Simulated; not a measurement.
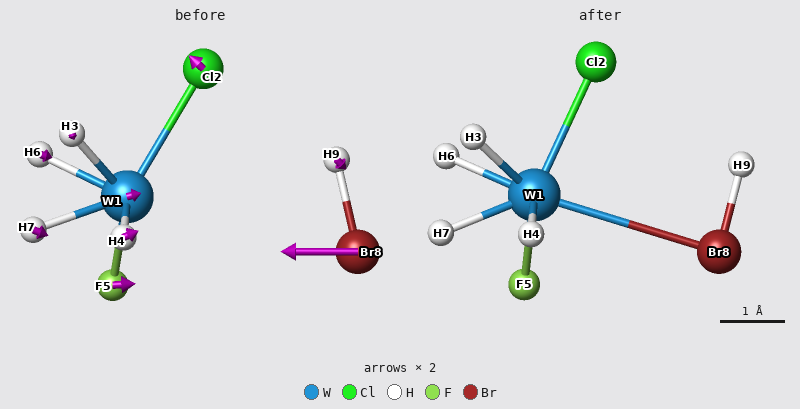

The structure of WH₅BrClF before (left) and after (right) a relaxation, at one scale. The purple arrows give the displacements, 2 times their true length.

Style: ball-and-stick. Shown from a free direction.

The run was meant to prepare an end point of a later path (reaction) calculation, from a guessed geometry; whether the relaxed structure still is that end point isn't judged here.

These are results of an electronic-structure code, RKS B3LYP-D4/def2-SVP, not measurements. Set-up: no spin polarisation; force threshold 0.03 eV/Å; at most 50 steps.

**What changed between the two?**

The energy falls by 0.220 eV in 8 accepted moves (9 points after the start). Largest force component: 1.4 eV/Å at the start, 0.027 eV/Å at the end. The line search rejected the trial step at point 8 of the run, counted from 0. The largest move after the best rigid fit is that of Br8, 0.61 Å. By element the largest moves are Br 0.61 Å, F 0.18 Å, Cl 0.16 Å, H 0.14 Å, W 0.12 Å. Near-neighbour distances that change, for instance: W1–Br8 3.762 → 3.068 Å, Br8–H9 1.504 → 1.435 Å, W1–Cl2 2.369 → 2.333 Å, W1–F5 1.881 → 1.890 Å. New bonds form, among them: W1–Br8 (3.76 → 3.07 Å). Among the angles between lasting bonds that change: Cl2–W1–H6 92.7° → 89.1°, Cl2–W1–H7 138.9° → 136.3°.

Limits of the set-up: the start holds two separate molecules, 2.6 Å apart at their closest, whose relative position is a soft coordinate.

Timing: the B3LYP-D4/def2-SVP relaxation behind this (9 atoms in its input) needed 32 s of wall time on 4 threads of Arm Neoverse V2, with a peak memory of 0.32 GiB. The command was `dft run input.yaml --threads 4 --pin off --max-ram 5120MiB --backend cpu --events-out ev --progress --plain --runs-dir out`. The host was shared, so the time is rough. The program was a development build.
